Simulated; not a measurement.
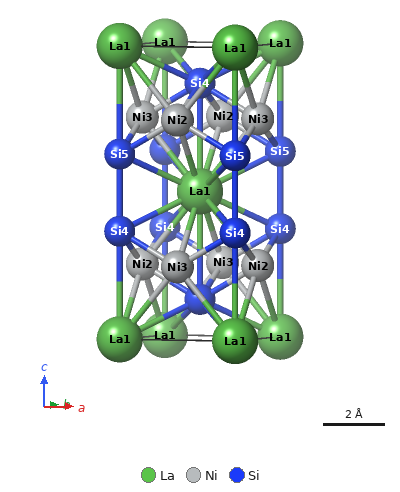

*The starting structure (ball-and-stick view of the cell 2 times as large as that of the calculation, set on its symmetry axes, seen at an oblique angle; atoms are numbered from 1 in the order of the input). An atom can appear more than once, as a periodic image.*

Run report: LaNi$_{2}$Si$_{2}$, geometry relaxation (part 1 of 2)

- system: LaNi$_{2}$Si$_{2}$ (I4/mmm, 5 atoms in the cell)
- method: DFT PBE + D4, scalar-relativistic, plane waves, PAW, spin-polarised

It belongs to a series of runs on one base structure; here: volume 15.939 Å³/atom. Figures and captions count atoms from 1; the log counts them from 0 in places.

## The program's output
```
La: projections on atomic orbitals take those of the free atom [Kr 4d10] 4f0 5s2 5p6 5d1 6s2, of charge +0.00 (hamiltonian.pseudopotentials.projection_atoms); the dataset's partial waves leave at most 1.9e-5 of an orbital's norm unspanned inside its sphere
Engine: dft, aarch64-unknown-linux-gnu
Pseudopotentials: kind: paw
Pseudopotential: La, paw, valence charge 11, recommended cutoff 420 eV (normal), La.paw
Pseudopotential: Ni, paw, valence charge 18, recommended cutoff 420 eV (normal), Ni.paw
Pseudopotential: Si, paw, valence charge 4, recommended cutoff 420 eV (normal), Si.paw
Functional definition: PBE
  parameter kappa = 0.804
  parameter beta = 0.06672455060314922
  exchange = pbe_x(kappa = kappa, mu = beta*pi^2/3)
  correlation = pbe_c(beta = beta)
Crystal: 5 atoms, lattice volume = 79.696 Å³
Basis set: ecut = 420 eV, 1573 PW (Γ), exchange–correlation on 80×80×80 points (8 copies of the dense FFT grid, shifted against one another)
Bands: 34, of which v1, the nominal top of the filled ones, is band 28 counted from 1 (27 counted from 0)
Symmetry: 8 space group operations
Space group: I-4m2 (ITA 119), of the structure as read, at distance tolerance 4.3e-5 Å
Magnetic group: BNS 139.538 (UNI 1198), of the structure as read, at distance tolerance 4.3e-5 Å
k-points: 59 of 512 (time reversal used)
Non-local potential: La, projectors of the file, l = 0: 3, l = 1: 2, l = 2: 2, l = 3: 3
Non-local potential: Ni, projectors of the file, l = 0: 3, l = 1: 2, l = 2: 3, l = 3: 1
Non-local potential: Si, projectors of the file, l = 0: 2, l = 1: 2, l = 2: 2
PAW form: soft (Blöchl's): semilocal exchange-correlation on the pseudo side does not see the compensation charge
PAW one-centre angular grid: La, 590 points (default); XC on 64 Gauss nodes
PAW one-centre angular grid: Ni, 590 points (default); XC on 64 Gauss nodes
PAW one-centre angular grid: Si, 110 points (default); XC on 64 Gauss nodes
Initial density: superposition of atomic densities (chi_scale 0.1, normalization cell, long waves kept (reshape's long-wave potential 0.00 eV rms))
Starting moments: Σ|m| = 0.1 μB on 2 of 5 sites
Starting magnetic order: antiferromagnet; an inversion exchanges its spin sublattices: spin-degenerate at every k-point
Initial wavefunctions: pseudopotential atomic-orbital guess
Functional: x = pbe(κ = 0.804, μ = 0.2195149727645171), c = pbe(β = 0.06672455060314922)
SCF iter   1: F=—  HF=-19209.505928 eV  |F-HF|=—  |Δ(HF+E_count)|=         —  Δρ=8.28e-2 (↑8.28e-2 ↓8.28e-2)  dr2=1.86e1  dr2_m=8.45e-3  M=-0.000 μB ∫|m|=0.140 μB  β_m=0.30  ethr=3.10e-3  ⟨swp⟩=6.2  Hψ=15965  notcnv=0
Mixer restart at iter 1: flushing history
preconditioner: auto → Kerker (q_TF=auto, 2.565 Å⁻¹)  [metal: Δε(μ)=0.008 eV  Ē_g=6.823 eV  σ=0.050 eV  W_gap=0.08  n_scr=30 (ndim 8)  ℏωp=25.3 eV  f_vac=0.000  D(μ)=8.32/eV (n_scr^D=102)]
spin=Collinear: Kerker preconditioning applied to the charge; magnetization (m = ρ↑ − ρ↓) channel mixes plain (no charge-response kernel on spin).
SCF iter   2: F=—  HF=-19203.562733 eV  |F-HF|=—  |Δ(HF+E_count)|=    5.94e0  Δρ=2.71e-2 (↑2.70e-2 ↓2.71e-2)  dr2=1.13e0  dr2_m=3.98e-4  M=-0.000 μB ∫|m|=0.084 μB  β_m=0.27  ethr=3.10e-3  ⟨swp⟩=3.8  Hψ=10600  notcnv=0  defer=166
SCF iter   3: F=—  HF=-19204.710904 eV  |F-HF|=—  |Δ(HF+E_count)|=    1.15e0  Δρ=1.18e-2 (↑1.18e-2 ↓1.18e-2)  dr2=3.04e-1  dr2_m=5.06e-4  M=-0.000 μB ∫|m|=0.078 μB  β_m=0.63  ethr=2.06e-3  ⟨swp⟩=2.2  Hψ=7000  notcnv=0  defer=188
SCF iter   4: F=—  HF=-19206.659766 eV  |F-HF|=—  |Δ(HF+E_count)|=    1.95e0  Δρ=2.04e-2 (↑2.04e-2 ↓2.04e-2)  dr2=1.09e0  dr2_m=9.69e-4  M=-0.000 μB ∫|m|=0.047 μB  β_m=0.43  ethr=5.53e-4  ⟨swp⟩=2.9  Hψ=6638  notcnv=0  defer=188  recentre
SCF iter   5: F=—  HF=-19206.517359 eV  |F-HF|=—  |Δ(HF+E_count)|=   1.42e-1  Δρ=5.48e-3 (↑5.47e-3 ↓5.48e-3)  dr2=7.13e-2  dr2_m=1.05e-3  M=-0.000 μB ∫|m|=0.050 μB  β_m=0.62  ethr=5.53e-4  ⟨swp⟩=2.9  Hψ=6253  notcnv=0  defer=190
SCF iter   6: F=—  HF=-19207.132045 eV  |F-HF|=—  |Δ(HF+E_count)|=         —  Δρ=2.27e-3 (↑2.27e-3 ↓2.23e-3)  dr2=1.99e-2  dr2_m=7.91e-4  M=-0.000 μB ∫|m|=0.015 μB  β_m=0.62  ethr=1.30e-4  ⟨swp⟩=3.3  Hψ=9106  notcnv=0  defer=194
Mixer restart at iter 6: flushing history
SCF iter   7: F=—  HF=-19207.137245 eV  |F-HF|=—  |Δ(HF+E_count)|=   5.20e-3  Δρ=1.81e-3 (↑1.75e-3 ↓1.81e-3)  dr2=5.38e-3  dr2_m=2.57e-4  M=0.000 μB ∫|m|=0.009 μB  β_m=0.68  ethr=3.62e-5  ⟨swp⟩=2.3  Hψ=6050  notcnv=0  defer=194
SCF iter   8: F=—  HF=-19207.136517 eV  |F-HF|=—  |Δ(HF+E_count)|=   7.28e-4  Δρ=2.30e-3 (↑2.30e-3 ↓2.24e-3)  dr2=1.54e-2  dr2_m=7.43e-5  M=-0.000 μB ∫|m|=0.005 μB  β_m=0.37  ethr=9.77e-6  ⟨swp⟩=2.0  Hψ=7768  notcnv=0  defer=194  recentre
SCF iter   9: F=—  HF=-19207.135141 eV  |F-HF|=—  |Δ(HF+E_count)|=   1.38e-3  Δρ=6.24e-4 (↑5.95e-4 ↓6.24e-4)  dr2=7.94e-4  dr2_m=3.10e-5  M=-0.000 μB ∫|m|=0.004 μB  β_m=0.68  ethr=9.77e-6  ⟨swp⟩=2.1  Hψ=6286  notcnv=0  defer=194
SCF iter  10: F=—  HF=-19207.134948 eV  |F-HF|=—  |Δ(HF+E_count)|=   1.93e-4  Δρ=3.65e-4 (↑3.65e-4 ↓3.55e-4)  dr2=3.22e-4  dr2_m=1.27e-7  M=-0.000 μB ∫|m|=0.000 μB  β_m=0.74  ethr=1.44e-6  ⟨swp⟩=2.0  Hψ=5910  notcnv=0  defer=194
SCF iter  11: F=—  HF=-19207.134985 eV  |F-HF|=—  |Δ(HF+E_count)|=   3.69e-5  Δρ=3.31e-4 (↑3.09e-4 ↓3.31e-4)  dr2=2.31e-4  dr2_m=1.35e-7  M=-0.000 μB ∫|m|=0.000 μB  β_m=0.58  ethr=5.85e-7  ⟨swp⟩=2.0  Hψ=5789  notcnv=0  defer=194
SCF iter  12: F=—  HF=-19207.134968 eV  |F-HF|=—  |Δ(HF+E_count)|=   1.68e-5  Δρ=5.12e-5 (↑5.12e-5 ↓4.49e-5)  dr2=4.59e-6  dr2_m=1.34e-7  M=-0.000 μB ∫|m|=0.000 μB  β_m=0.75  ethr=4.19e-7  ⟨swp⟩=2.0  Hψ=6163  notcnv=0  defer=194
SCF iter  13: F=—  HF=-19207.134973 eV  |F-HF|=—  |Δ(HF+E_count)|=   4.12e-6  Δρ=2.89e-5 (↑2.83e-5 ↓2.89e-5)  dr2=1.63e-6  dr2_m=1.42e-8  M=-0.000 μB ∫|m|=0.000 μB  β_m=0.87  ethr=8.34e-9  ⟨swp⟩=2.1  Hψ=6690  notcnv=0  defer=194
SCF iter  14: F=—  HF=-19207.134973 eV  |F-HF|=—  |Δ(HF+E_count)|=   3.18e-9  Δρ=7.27e-6 (↑7.27e-6 ↓7.26e-6)  dr2=1.55e-7  dr2_m=1.29e-10  M=-0.000 μB ∫|m|=0.000 μB  β_m=0.94  ethr=2.96e-9  ⟨swp⟩=2.0  Hψ=5725  notcnv=0  defer=194
SCF iter  15: F=—  HF=-19207.134973 eV  |F-HF|=—  |Δ(HF+E_count)|=   4.05e-8  Δρ=2.80e-6 (↑2.79e-6 ↓2.80e-6)  dr2=2.14e-8  dr2_m=5.23e-12  M=-0.000 μB ∫|m|=0.000 μB  β_m=0.97  ethr=2.82e-10  ⟨swp⟩=2.0  Hψ=5970  notcnv=0  defer=194
SCF iter  16: F=-19207.134973 eV  HF=-19207.134973 eV  |F-HF|=8.73e-11  |Δ(HF+E_count)|=   1.07e-9  Δρ=2.19e-7 (↑2.19e-7 ↓2.14e-7)  dr2=1.38e-10  dr2_m=1.08e-13  M=-0.000 μB ∫|m|=0.000 μB  ethr=3.89e-11  ⟨swp⟩=8.7  Hψ=15774  notcnv=0
WARN: the starting moments were not kept: the SCF closed with an absolute magnetisation of 2.9e-7 μB, where they sum to 0.1 μB in size (2 sites). That is at most 0.1 of that sum. Measured as dr2_m measures the in/out step, that magnetisation stands 8.3e-14 eV from none, at or under the dr2_threshold of 1.0e-7 eV: it is no larger than a step whose dr2_m would equal this threshold. The system may hold no moment; this SCF shows only that its start led to no more than that. To try another start: raise the starting moments (crystal.atoms[].spin, magnetization.per_species, magnetization.initial_magnetization, or on a non-collinear deck that types none of these the spinor_matrix: blocks that start its atoms; where the total moment is fixed, keep their sum and leave initial_magnetization as it is; typed ones take the place of any that the run laid by itself, positive ones on a crystal's lanthanoids without a Hubbard term where scf.initial_density.shell_occupations: [] is typed) or, if the notice of its spin-set hold's release reads "site moments contracting" or "site moments show no strong build", lengthen the hold (scf.mixing.spin_hold: { on: { confirm: 4 } }). Each may lead to a state that holds a moment. A second SCF, from the converged charge density, with the starting moments and any scf.initial_density.shell_occupations laid on it anew, would have followed, and was not run: the deck does not ask for one (magnetization.retry_lost_moments is false, the default). To let it run, set magnetization.retry_lost_moments: true and run the deck again, where that key's refused combinations let it; where memory then withholds it, that run's warning says so.
SCF 1 converged in 16 iterations: F = -19207.134973 eV  dr2 = 1.38e-10
  greatest PAW one-centre occupation: 1.000 electrons in one spin orbital (limit 2), on the Ni atom at site 2 (counted from 0), in its partial waves of l = 1
relax step   1: F+E_penalty+E_count = -19207.13497257 eV  Δ(F+E_penalty+E_count) = +0.000e0 eV  max|allowed force component| = 1.817e-2 eV/Å  Δτ_max = 0.0000 Å  P = +0.032 GPa  Ω = 79.696 Å³  fix = [volume]  reactions: volume +0.032 GPa  (16 SCF iters, dr2 threshold 1.00e-7 eV, accepted)
Initial density: handed on by an earlier stage of this run
Starting moments: Σ|m| = 0.1 μB on 2 of 5 sites; this step starts from the density that it was given
Initial wavefunctions: those handed on with the density
iter 1 solved again at ethr=4.68e-9 eV; its pass at ethr=3.10e-3 eV (dr2=2.57e-6 eV) is discarded
SCF iter   1: F=—  HF=-19207.134994 eV  |F-HF|=—  |Δ(HF+E_count)|=         —  Δρ=2.76e-5 (↑2.76e-5 ↓2.76e-5)  dr2=2.81e-6  dr2_m=1.95e-11  M=0.000 μB ∫|m|=0.000 μB  β_m=0.65  ethr=4.68e-9  ⟨swp⟩=2.2  Hψ=20527  notcnv=0
preconditioner: auto → Kerker (q_TF=auto, 2.159 Å⁻¹)  [metal: Δε(μ)=0.017 eV  Ē_g=7.281 eV  σ=0.050 eV  W_gap=0.19  n_scr=10 (ndim 8)  ℏωp=25.3 eV  f_vac=0.000  D(μ)=3.69/eV (n_scr^D=32)]
spin=Collinear: Kerker preconditioning applied to the charge; magnetization (m = ρ↑ − ρ↓) channel mixes plain (no charge-response kernel on spin).
SCF iter   2: F=—  HF=-19207.134993 eV  |F-HF|=—  |Δ(HF+E_count)|=   9.47e-7  Δρ=2.66e-5 (↑2.66e-5 ↓2.66e-5)  dr2=2.11e-6  dr2_m=3.04e-12  M=0.000 μB ∫|m|=0.000 μB  β_m=0.40  ethr=4.68e-9  ⟨swp⟩=2.0  Hψ=5834  notcnv=0
SCF iter   3: F=—  HF=-19207.134994 eV  |F-HF|=—  |Δ(HF+E_count)|=   2.78e-7  Δρ=9.05e-6 (↑9.04e-6 ↓9.05e-6)  dr2=5.43e-7  dr2_m=2.92e-12  M=-0.000 μB ∫|m|=0.000 μB  β_m=0.49  ethr=3.84e-9  ⟨swp⟩=2.0  Hψ=5498  notcnv=0
SCF iter   4: F=—  HF=-19207.134994 eV  |F-HF|=—  |Δ(HF+E_count)|=   1.03e-9  Δρ=4.23e-6 (↑4.23e-6 ↓4.23e-6)  dr2=1.13e-7  dr2_m=7.90e-14  M=-0.000 μB ∫|m|=0.000 μB  β_m=0.65  ethr=9.88e-10  ⟨swp⟩=2.0  Hψ=5820  notcnv=0
SCF iter   5: F=—  HF=-19207.134994 eV  |F-HF|=—  |Δ(HF+E_count)|=   2.15e-8  Δρ=1.60e-6 (↑1.60e-6 ↓1.60e-6)  dr2=3.73e-9  dr2_m=1.68e-14  M=-0.000 μB ∫|m|=0.000 μB  β_m=0.82  ethr=2.06e-10  ⟨swp⟩=2.0  Hψ=6094  notcnv=0
SCF iter   6: F=-19207.134994 eV  HF=-19207.134994 eV  |F-HF|=6.96e-9  |Δ(HF+E_count)|=   2.57e-9  Δρ=1.74e-6 (↑1.74e-6 ↓1.74e-6)  dr2=7.74e-9  dr2_m=9.07e-16  M=-0.000 μB ∫|m|=0.000 μB  ethr=6.78e-12  ⟨swp⟩=2.4  Hψ=12983  notcnv=0
the starting moments were not kept: the SCF closed with an absolute magnetisation of 4.1e-8 μB, where they sum to 0.1 μB in size (2 sites). That is at most 0.1 of that sum. Measured as dr2_m measures the in/out step, that magnetisation stands 1.6e-15 eV from none, at or under the dr2_threshold of 2.1e-8 eV: it is no larger than a step whose dr2_m would equal this threshold.
SCF 2 converged in 6 iterations: F = -19207.134994 eV  dr2 = 7.74e-9
  greatest PAW one-centre occupation: 1.000 electrons in one spin orbital (limit 2), on the Ni atom at site 1 (counted from 0), in its partial waves of l = 1
relax step   2: F+E_penalty+E_count = -19207.13499354 eV  Δ(F+E_penalty+E_count) = -2.097e-5 eV  max|allowed force component| = 1.053e-2 eV/Å  Δτ_max = 0.0007 Å  P = +0.022 GPa  Ω = 79.696 Å³  energy of the carried Pulay correction = -2.444e-18 eV  fix = [volume]  reactions: volume +0.022 GPa  (6 SCF iters, dr2 threshold 2.06e-8 eV, accepted)
iter 1 solved again at ethr=9.34e-9 eV; its pass at ethr=3.10e-3 eV (dr2=5.13e-6 eV) is discarded
SCF iter   1: F=—  HF=-19207.135008 eV  |F-HF|=—  |Δ(HF+E_count)|=         —  Δρ=4.47e-5 (↑4.47e-5 ↓4.47e-5)  dr2=5.77e-6  dr2_m=3.77e-10  M=-0.000 μB ∫|m|=0.000 μB  β_m=0.65  ethr=9.34e-9  ⟨swp⟩=2.1  Hψ=20579  notcnv=0
preconditioner: auto → Kerker (q_TF=auto, 2.159 Å⁻¹)  [metal: Δε(μ)=0.017 eV  Ē_g=7.280 eV  σ=0.050 eV  W_gap=0.19  n_scr=10 (ndim 8)  ℏωp=25.3 eV  f_vac=0.000  D(μ)=3.69/eV (n_scr^D=32)]
spin=Collinear: Kerker preconditioning applied to the charge; magnetization (m = ρ↑ − ρ↓) channel mixes plain (no charge-response kernel on spin).
SCF iter   2: F=—  HF=-19207.135006 eV  |F-HF|=—  |Δ(HF+E_count)|=   2.07e-6  Δρ=4.41e-5 (↑4.41e-5 ↓4.41e-5)  dr2=4.71e-6  dr2_m=5.87e-11  M=-0.000 μB ∫|m|=0.000 μB  β_m=0.37  ethr=9.34e-9  ⟨swp⟩=2.0  Hψ=7033  notcnv=0
SCF iter   3: F=—  HF=-19207.135006 eV  |F-HF|=—  |Δ(HF+E_count)|=   2.18e-7  Δρ=1.27e-5 (↑1.27e-5 ↓1.26e-5)  dr2=9.42e-7  dr2_m=6.90e-11  M=0.000 μB ∫|m|=0.000 μB  β_m=0.50  ethr=8.56e-9  ⟨swp⟩=2.0  Hψ=5504  notcnv=0
SCF iter   4: F=—  HF=-19207.135006 eV  |F-HF|=—  |Δ(HF+E_count)|=   3.37e-8  Δρ=5.87e-6 (↑5.87e-6 ↓5.87e-6)  dr2=1.66e-7  dr2_m=5.03e-13  M=0.000 μB ∫|m|=0.000 μB  β_m=0.73  ethr=1.71e-9  ⟨swp⟩=2.0  Hψ=5944  notcnv=0
SCF iter   5: F=—  HF=-19207.135006 eV  |F-HF|=—  |Δ(HF+E_count)|=   4.56e-8  Δρ=2.04e-6 (↑2.04e-6 ↓2.04e-6)  dr2=6.21e-9  dr2_m=1.04e-14  M=0.000 μB ∫|m|=0.000 μB  β_m=0.86  ethr=3.01e-10  ⟨swp⟩=2.0  Hψ=6791  notcnv=0
SCF iter   6: F=—  HF=-19207.135006 eV  |F-HF|=—  |Δ(HF+E_count)|=   4.25e-9  Δρ=9.01e-7 (↑9.00e-7 ↓9.01e-7)  dr2=1.45e-9  dr2_m=1.22e-15  M=0.000 μB ∫|m|=0.000 μB  β_m=0.93  ethr=1.13e-11  ⟨swp⟩=2.0  Hψ=6054  notcnv=0
SCF iter   7: F=-19207.135006 eV  HF=-19207.135006 eV  |F-HF|=6.07e-9  |Δ(HF+E_count)|=   1.56e-9  Δρ=1.56e-6 (↑1.55e-6 ↓1.56e-6)  dr2=6.05e-9  dr2_m=9.54e-17  M=0.000 μB ∫|m|=0.000 μB  ethr=2.64e-12  ⟨swp⟩=3.0  Hψ=14516  notcnv=0
the starting moments were not kept: the SCF closed with an absolute magnetisation of 8.6e-9 μB, where they sum to 0.1 μB in size (2 sites). That is at most 0.1 of that sum. Measured as dr2_m measures the in/out step, that magnetisation stands 7.0e-17 eV from none, at or under the dr2_threshold of 6.9e-9 eV: it is no larger than a step whose dr2_m would equal this threshold.
SCF 3 converged in 7 iterations: F = -19207.135006 eV  dr2 = 6.05e-9
relax step   3: F+E_penalty+E_count = -19207.13500573 eV  Δ(F+E_penalty+E_count) = -1.219e-5 eV  max|allowed force component| = 1.208e-5 eV/Å  Δτ_max = 0.0009 Å  P = +0.006 GPa  Ω = 79.696 Å³  fix = [volume]  reactions: volume +0.006 GPa  (7 SCF iters, dr2 threshold 6.92e-9 eV, accepted)
Initial wavefunctions: pseudopotential atomic-orbital guess (no wavefunctions were taken with the density)
iter 1 solved again at ethr=2.58e-7 eV; its pass at ethr=3.10e-3 eV (dr2=1.42e-4 eV) is discarded
```

Cost: the run behind this (5 atoms in its input) took 30 s (wall time) on 8 threads of Arm Neoverse V1, with a peak memory of 0.6 GiB. Launch command: `dft run input.yaml --threads 8 --pin off --max-ram 12288MiB --backend cpu --events-out ev --progress --plain --runs-dir out`. The host was shared, so the time is rough. The program was a development build.
